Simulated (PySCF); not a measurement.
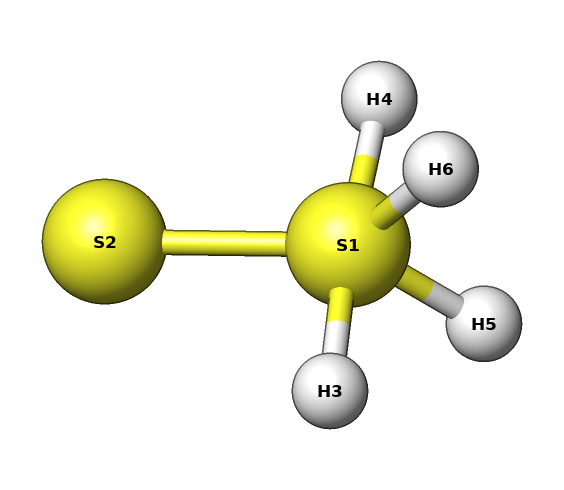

Every bond is drawn as one stick. The computed structure is the end point of a PBE0/def2-TZVP optimisation. Level of theory: PBE0/def2-TZVP (PySCF 2.14.0).

> Which bond has the highest Mayer bond order?

S1–S2, 1.52, at a length of 1.952 Å.

List the Mayer bond orders of S1–S2, S1–H3, S1–H5 (one bond of each equivalent set).

| bond | Mayer order | length (Å) |
| --- | --- | --- |
| S1–S2 | 1.52 | 1.952 |
| S1–H3 | 0.79 | 1.416 |
| S1–H5 | 0.82 | 1.378 |

Time and hardware: the PySCF run behind this (6 atoms in its input) took 40 s of wall time on 2 threads of Intel Xeon 6975P-C (Granite Rapids). The host was shared with other jobs, which can slow a run.
